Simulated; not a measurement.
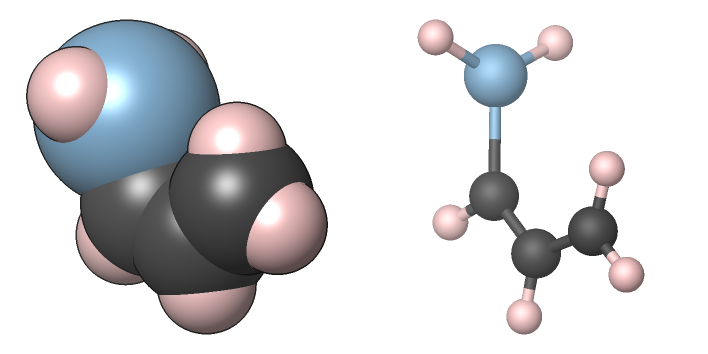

Both panels show the same species. Colours: carbon dark grey, aluminium light blue, hydrogen pink.

The species has charge +1 and is a spin singlet. The computed structure is the end point of a PBE0-D4/def2-TZVP optimisation. No frequency run is at hand to confirm it as a minimum.

Description:

Formula C₃H₆Al⁺. As SMILES it reads `[CH2+]/C=[CH]\[AlH2]`. Among its groups: alkene. This geometry has Cs symmetry. Coordination: 3 C trigonal planar; 1 Al trigonal planar.

The PBE0-D4/def2-TZVP relaxation behind this (10 atoms in its input) took 2.1 min (wall time) on 2 threads of Intel Xeon at 2.3 GHz. The host was shared with other jobs. The program was a development build.
